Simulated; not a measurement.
## Electronic structure of C2H4O2S (SMILES O=S1(=O)CC1) in real space

Input

```
crystal:
  periodic: [false, false, false]
  atoms:
    - {symbol: O, position_ang: [1.188970, -1.218134, 1.258831]}
    - {symbol: S, position_ang: [0.553253, -0.844771, 0.028717]}
    - {symbol: O, position_ang: [0.679208, -1.634360, -1.161827]}
    - {symbol: C, position_ang: [0.352072, 0.854679, -0.221112]}
    - {symbol: C, position_ang: [-0.930596, 0.028649, 0.191069]}
    - {symbol: H, position_ang: [0.756954, 1.519866, 0.532254]}
    - {symbol: H, position_ang: [0.383115, 1.214693, -1.242574]}
    - {symbol: H, position_ang: [-1.678415, -0.112866, -0.580101]}
    - {symbol: H, position_ang: [-1.304571, 0.192244, 1.194733]}
basis:
  gaussian: {orbitals: def2-TZVPP}
hamiltonian: {xc: pbe0, dispersion: d4}
output: {orbitals: {seedname: orbitals}}
```

Launched as:

```sh
dft run in.yaml --threads 2 --pin off --events-out ev --progress --plain --max-ram 22528MiB --backend cpu
```

Geometry: PBE0-D4/def2-TZVP.

Method: RKS PBE0-D4/def2-TZVPP.

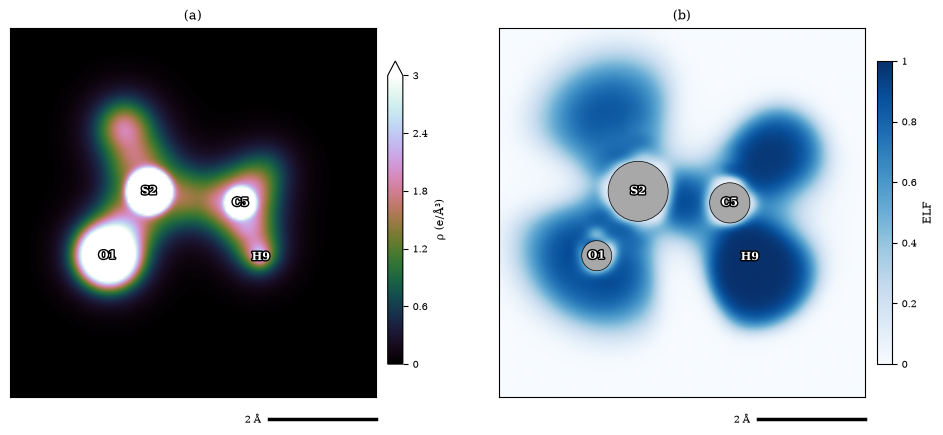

Figure 1. (a) total electron density; (b) ELF on the plane of atoms O1, S2 and C5. Grey discs cover the atomic cores in the ELF map.

**What do the fields say about this system?**

The plane passes through O, S, C and H nuclei.
S–O (1.43 Å): ρ at the midpoint is about 2.4 e/Å³; the ELF peaks at about 0.80 between the atoms (a polar covalent bond).
C–S (1.73 Å): ρ is about 1.5 e/Å³ halfway; the ELF peaks at about 0.90 between the atoms: a covalent bond.
C–H (1.08 Å): ρ at the midpoint is about 2.1 e/Å³; the ELF climbs to about 1 towards the hydrogen, as it does in any bond to H: a covalent bond by its length.
The ELF also peaks beside O1 and O3, away from the bonds: lone-pair regions.

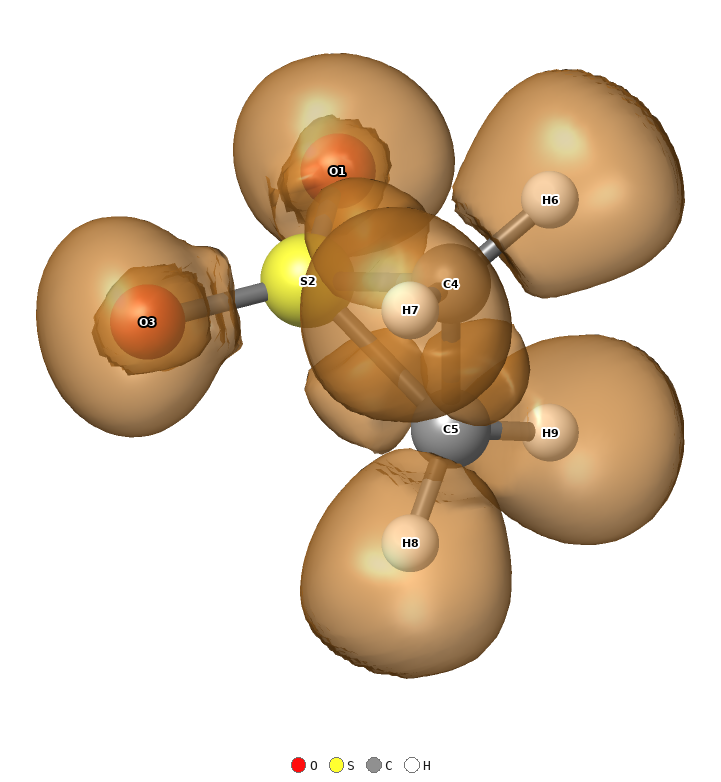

Figure 2. Isosurface of the electron localisation function at 0.75 (orange), seen at an oblique angle. Core shells and regions of very low density are left out.

**Identify the bonds, lone pairs and shells in this picture.**

The ELF exceeds this value in one region between bonded C–C atoms (shared pairs), two regions between bonded C–S atoms (shared pairs), four regions around hydrogen nuclei and two regions on O in which the atom's valence shell and bonds are merged. Profiles from the grid: C–C (1.58 Å): the ELF peaks at about 0.90 between the atoms (a shared electron pair).

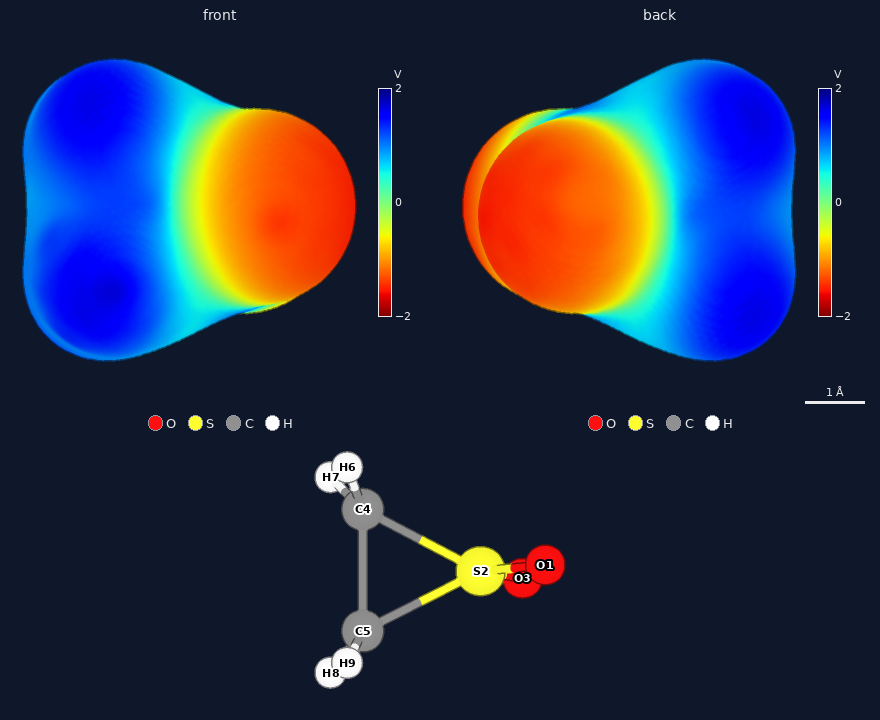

Figure 3. The electrostatic potential painted on the density surface at 0.002 e/bohr³, seen from the front and from behind; red is negative and blue positive. The bare structure is drawn below in the same view.

**Where is the surface potential most negative and most positive?**

The most negative region (about −1.5 V) lies over O1 and O3, the most positive (about +1.6 V) over H6, H7, H8 and H9.

The PBE0-D4/def2-TZVPP single point behind this (9 atoms in its input) took 2.9 s (wall time) on 2 threads of AMD EPYC 7R13. The host was shared, so the time is rough. The program was a development build.
